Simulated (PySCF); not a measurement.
# Excited-state calculation of C5H6

The run: excited-state calculation of C5H6, SMILES C1C23CC12C3. Method and program: TDDFT PBE0/def2-SVPD, vertical, gas phase, core orbitals frozen in the response (PySCF 2.14.0).

The geometry comes from this level: GFN2-xTB, MD frame at 425 fs, 300 K. It belongs to a series of runs on one base structure; here: MD frame at 425 fs, 300 K.

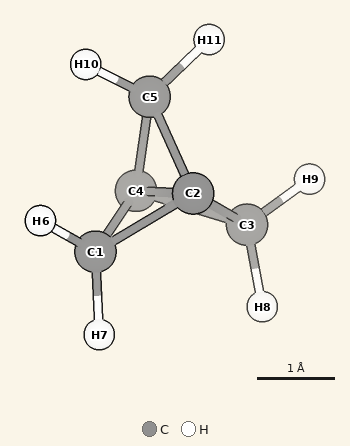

Figure 1. The structure (ball-and-stick view, seen at a tilt; atoms are numbered from 1 in the order of the input).

The input
```
{"job": {"kind": "uv", "xc": "PBE0", "basis": "def2-SVPD", "nstates": 5, "ntriplets": 0}, "charge": 0, "multiplicity": 1}
C     -0.657800    -1.591600     1.049400
C      0.703300    -1.284000     0.460000
C      0.279600    -1.108200    -0.936100
C     -0.593700    -0.390800     0.110900
C      0.606800     0.176300     0.832300
H     -0.576100    -1.465000     2.087800
H     -1.143700    -2.521600     0.745800
H     -0.141800    -2.015000    -1.392600
H      0.885100    -0.530100    -1.640400
H      0.557000     0.392400     1.889900
H      1.293300     0.859400     0.233100
```

The first line tells a small driver script what to run in PySCF; the rest is the geometry in Å.

Hardware: 1 CPU thread, shared host.

Launch command:
```bash
OMP_NUM_THREADS=1 python <driver script> task.json out
```

What the program printed
```
coarse grid: 9152 points
cycle   1  E = -193.5966580742  dE =  9.101e-01  |g| = 2.087e-01  |ddm| = 5.305e+00
cycle   2  E = -193.5983308171  dE = -1.673e-03  |g| = 2.169e-01  |ddm| = 7.794e-01
cycle   3  E = -193.6105827311  dE = -1.225e-02  |g| = 3.385e-02  |ddm| = 4.435e-01
cycle   4  E = -193.6105836087  dE = -8.776e-07  |g| = 3.316e-02  |ddm| = 1.288e-01
cycle   5  E = -193.6108644951  dE = -2.809e-04  |g| = 5.352e-03  |ddm| = 6.160e-02
cycle   6  E = -193.6108711755  dE = -6.680e-06  |g| = 1.316e-03  |ddm| = 1.819e-02
final grid: 88272 points
cycle   7  E = -193.6398966868  dE = -3.146e-05  |g| = 7.787e-03  |ddm| = 2.112e-01
cycle   8  E = -193.6398895013  dE =  7.186e-06  |g| = 9.500e-03  |ddm| = 3.268e-02
cycle   9  E = -193.6399128988  dE = -2.340e-05  |g| = 5.883e-04  |ddm| = 1.762e-02
cycle  10  E = -193.6399129475  dE = -4.871e-08  |g| = 3.979e-04  |ddm| = 1.715e-03
cycle  11  E = -193.6399129871  dE = -3.959e-08  |g| = 8.959e-05  |ddm| = 7.979e-04
cycle  12  E = -193.6399129890  dE = -1.942e-09  |g| = 1.695e-05  |ddm| = 1.996e-04
cycle  13  E = -193.6399129891  dE = -6.929e-11  |g| = 2.752e-06  |ddm| = 9.438e-05
```

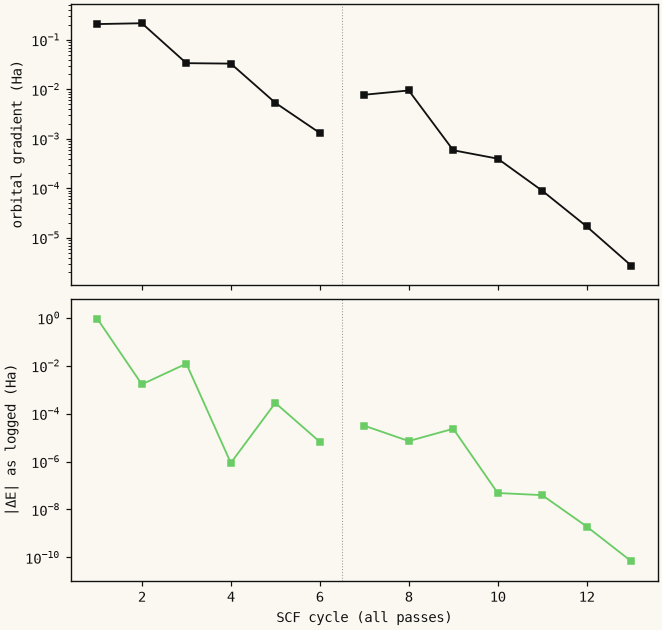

Figure 2. Convergence of the self-consistent field: orbital gradient and size of the energy change against the SCF cycle. The dotted line marks the change from a coarse to the final integration grid. The first 6 cycles use a coarse grid, the final grid takes over at cycle 7, and the field converges after 13 cycles in all.

```
converged SCF energy = -193.6399129891

Static polarisability (au): isotropic 51.924, principal 48.688 52.955 54.129

Singlet excitations
state   eV       nm        f      main configurations
  1   7.4403    166.6   0.00098   H->L+1 0.99
  2   7.5598    164.0   0.28368   H->L 0.88
  3   7.7262    160.5   0.03328   H-1->L 0.96
  4   8.0837    153.4   0.04811   H-2->L 0.83, H->L+2 0.10
  5   8.1878    151.4   0.01654   H->L+2 0.88, H-2->L 0.09
```

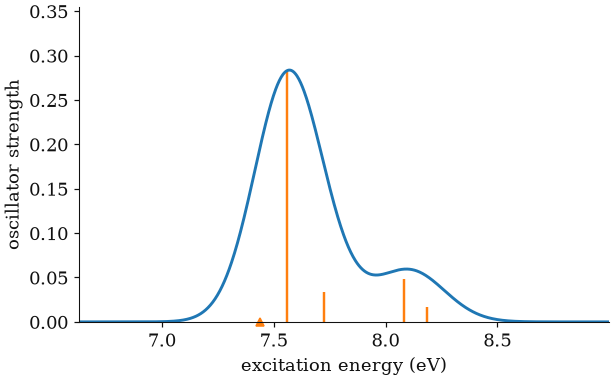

Figure 3. Computed excitations as sticks (degenerate states added up, dark ones marked on the axis), with a Gaussian envelope of 0.35 eV full width at half maximum, scaled to the tallest. Of the 5 states the lowest lies at 7.44 eV (f = 0.001); the strongest line is at 7.56 eV, or 164 nm (f = 0.284).

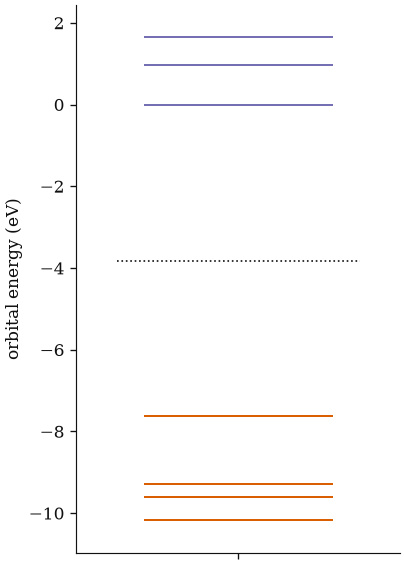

Figure 4. Orbital energies near the frontier; the dotted line parts filled from empty levels, and levels within 0.02 eV of each other stand side by side. Highest filled −7.62 eV, lowest empty −0.01 eV, 7.61 eV apart.

Summary

```json
{"quantity": "outcome", "value": "converged"}
{"quantity": "total energy", "value": "−193.639913 hartree"}
{"quantity": "HOMO", "value": "−7.62 eV"}
{"quantity": "LUMO", "value": "−0.01 eV"}
{"quantity": "dipole moment", "value": "0.41 D"}
{"quantity": "mean polarisability", "value": "51.92 a.u."}
{"quantity": "lowest excitation", "value": "7.44 eV"}
{"quantity": "wall time", "value": "16 s"}
{"quantity": "peak memory", "value": "0.62 GiB"}
```

Hardware used: one thread of Arm Neoverse N1. The machine was shared with other jobs.
